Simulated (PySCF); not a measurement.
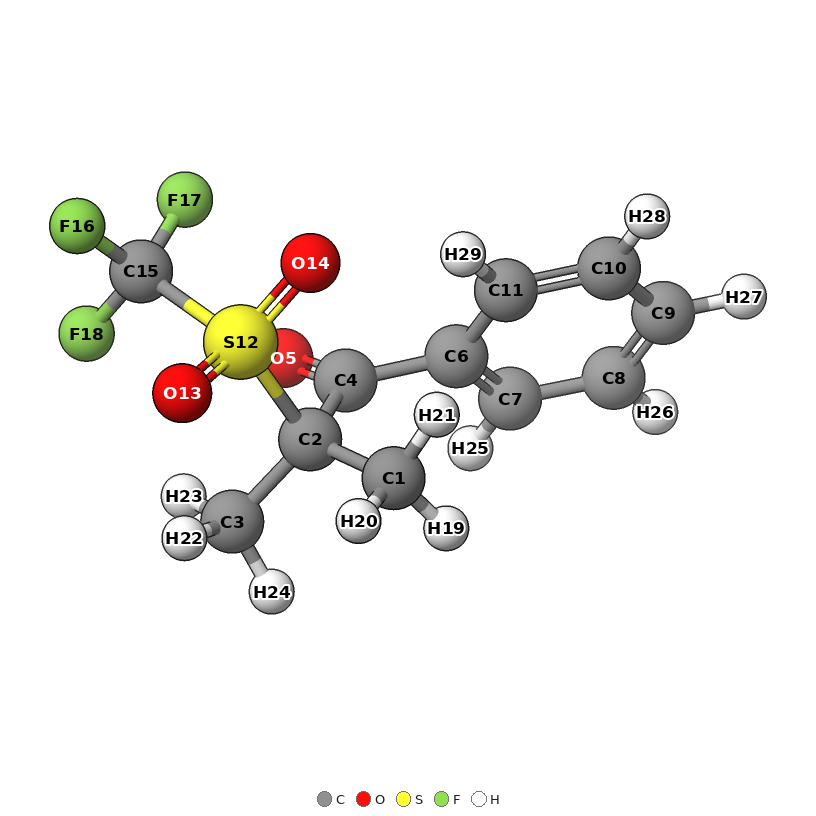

The computed structure is the end point of a GFN2-xTB optimisation. No frequency run is at hand to confirm it as a minimum. Level of theory: delta-SCF UKS SCAN, pcX-2 on the ionised atom, pcseg-1 elsewhere, spin-free X2C (atomic blocks) (PySCF 2.14.0).

Give the core-electron binding energies (to vacuum) of C1 1s, O13 1s, F17 1s.

```csv
atom,level,binding energy (eV)
C1,1s,291.3
O13,1s,538.0
F17,1s,694.2
```

Run time: the PySCF run behind this (29 atoms in its input) took 78 s of wall time on one thread of AMD EPYC 9R45, with a peak memory of 0.69 GiB. The host was shared with other jobs.
